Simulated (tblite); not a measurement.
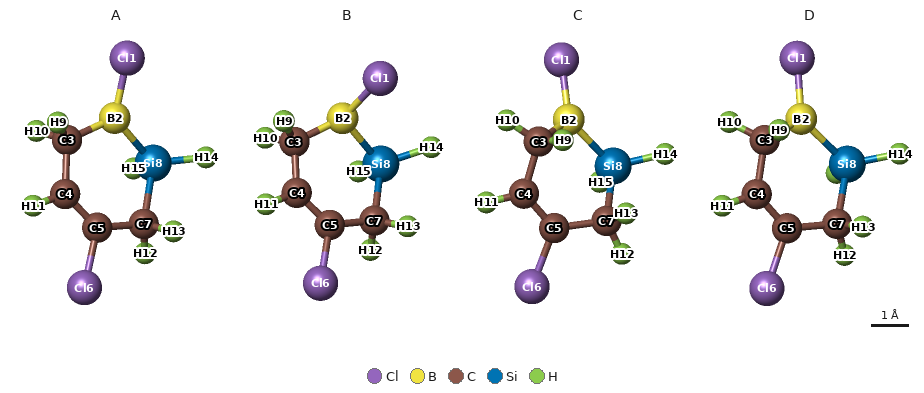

4 geometries from one relaxation of C$_{4}$H$_{7}$BCl$_{2}$Si, in shuffled order. The picture is a ball-and-stick view, seen at a tilt.

The calculation used GFN2-xTB geometry optimisation, gas phase (tblite 0.8.0). 

> Order the frames from highest to lowest energy.

B, A, D, C. They are steps 0, 61, 101, 153, at +19.7 kcal/mol, +1.41 kcal/mol, +0.84 kcal/mol relative to the last. Over 153 geometry steps the energy falls by 19.7 kcal/mol. Cl1 moves most after the best rigid fit: 2.22 Å. By element the largest moves are Cl 2.22 Å, H 1.71 Å, C 0.66 Å, B 0.24 Å, Si 0.07 Å. Some distances before and after: Cl1–B2 1.860 → 1.703 Å, C7–Si8 1.853 → 1.923 Å, C5–Cl6 1.792 → 1.742 Å, C3–H10 1.136 → 1.091 Å. Among the angles between lasting bonds that change: Cl1–B2–Si8 113.7° → 126.6°, Si8–C7–H12 104.5° → 112.6°, C7–Si8–H14 114.1° → 106.7°. Among other motions, torsion angles change about C3–C4 by about 70°, C5–C7 by about 45°, C7–Si8 by about 25°.

Cost: the GFN2-xTB geometry optimisation behind this (15 atoms in its input) took 2.5 s (wall time) on one thread of Arm Neoverse N1, with a peak memory of 0.18 GiB. The host was shared with other jobs.
